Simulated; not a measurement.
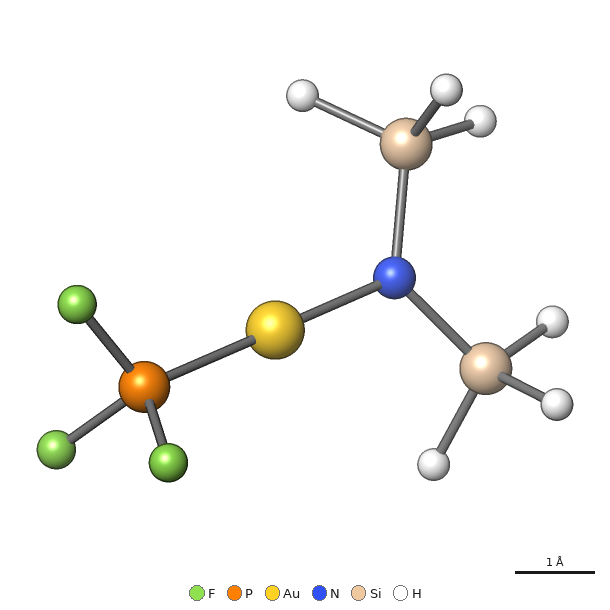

Starting geometry of the run.

Input:

```yaml
crystal:
  periodic: [false, false, false]
  atoms:
    - {symbol: F, position_ang: [-3.638346, 2.047717, 0.609046]}
    - {symbol: P, position_ang: [-2.169707, 2.148294, 1.077258]}
    - {symbol: F, position_ang: [-2.396817, 2.222480, 2.602947]}
    - {symbol: F, position_ang: [-1.901339, 3.638357, 0.775586]}
    - {symbol: Au, position_ang: [-0.735383, 0.695683, 0.327212]}
    - {symbol: N, position_ang: [0.571682, -0.634679, -0.370820]}
    - {symbol: Si, position_ang: [1.810843, -0.053917, -1.412632]}
    - {symbol: Si, position_ang: [0.488142, -2.231420, 0.262844]}
    - {symbol: H, position_ang: [1.254354, 0.875563, -2.436582]}
    - {symbol: H, position_ang: [2.457296, -1.202702, -2.106728]}
    - {symbol: H, position_ang: [2.878947, 0.700532, -0.692734]}
    - {symbol: H, position_ang: [-0.921112, -2.715352, 0.307454]}
    - {symbol: H, position_ang: [1.016597, -2.340150, 1.654653]}
    - {symbol: H, position_ang: [1.284834, -3.150396, -0.597515]}
basis:
  gaussian: {orbitals: def2-SVP}
hamiltonian: {xc: {name: BLYP}, dispersion: d3bjatm}
md: {timestep: 0.5 fs, n_steps: 50, ensemble: nvt_nose_hoover, temperature: 300, initial_velocities: maxwell_boltzmann, seed: 66}
```

It was started with:

```sh
dft run in.yaml --threads 4 --pin off --events-out ev --progress --plain --max-ram 41984MiB --backend cuda --devices 0, --max-vram 37GiB
```

What the program printed (its end):

```
mean field -38461.60355107 eV, -1413.4378602904 hartree, gradient 6.8e-6 eV, S^2 0.000000; 0 other end points of the search recorded, 0 dependent functions left out
the calculation of the forces begins
reference -38461.60400911 eV, -1413.4378771234 hartree; 51, 51 occupied and 121, 121 virtual orbitals, 1883 factors
1883 factors; their error is unknown
mean field -38461.60355107 eV, -1413.4378602904 hartree, gradient 7.8e-6 eV, S^2 0.000000; 1 other end points of the search recorded, 0 dependent functions left out
the calculation of the forces begins
reference -38461.60400911 eV, -1413.4378771234 hartree; 51, 51 occupied and 121, 121 virtual orbitals, 1883 factors
md step    50: t =    25.00 fs  T =   229.8 K  F+E_penalty+E_count = -38462.55254100 eV  E_kin = 0.356500 eV  conserved = -38462.20009994 eV  (34 SCF iters)
Total energy: -38462.55299905 eV, -1413.4727518604 hartree
Atom 0 at    -3.685350     1.966617     0.525649 Å, force     0.219253     0.615494     0.501332 eV/Å
Atom 1 at    -2.185336     2.165917     1.088844 Å, force    -0.041843    -0.134835     0.833100 eV/Å
Atom 2 at    -2.418246     2.154145     2.723855 Å, force    -0.156683     0.447552    -1.514192 eV/Å
Atom 3 at    -1.845931     3.714413     0.759462 Å, force    -0.635429    -0.536729     0.410192 eV/Å
Atom 4 at    -0.734895     0.696300     0.329852 Å, force     0.025169     0.527202     0.066876 eV/Å
Atom 5 at     0.581844    -0.589822    -0.359477 Å, force     1.292415    -0.296165    -1.090255 eV/Å
Atom 6 at     1.872385    -0.071272    -1.500433 Å, force     0.347769    -0.506144     0.416823 eV/Å
Atom 7 at     0.429477    -2.215625     0.312726 Å, force     0.456391     0.475440    -0.266191 eV/Å
Atom 8 at     1.387485     0.828631    -2.579014 Å, force    -0.298590     0.185454    -0.069017 eV/Å
Atom 9 at     2.559755    -1.242087    -2.175687 Å, force    -0.453181    -0.121422     0.094783 eV/Å
Atom 10 at     3.105016     0.596766    -0.917167 Å, force    -0.383341     0.151069     0.270100 eV/Å
Atom 11 at    -1.057380    -2.495730     0.289231 Å, force     0.318383    -0.390453     0.262707 eV/Å
Atom 12 at     1.095744    -2.263030     1.662030 Å, force    -0.407503    -0.178368     0.197539 eV/Å
Atom 13 at     1.289259    -3.116008    -0.526964 Å, force    -0.282808    -0.238096    -0.113798 eV/Å
Dipole moment:    -0.502528     0.331760     0.222787 e Å
```

Self-consistency was reached.

Cost: the run behind this (14 atoms in its input) took 33 s of wall time on one NVIDIA H100 GPU, with 4 threads of AMD EPYC 7R13. The host and GPU were shared, so the time is rough. The program was a development build.
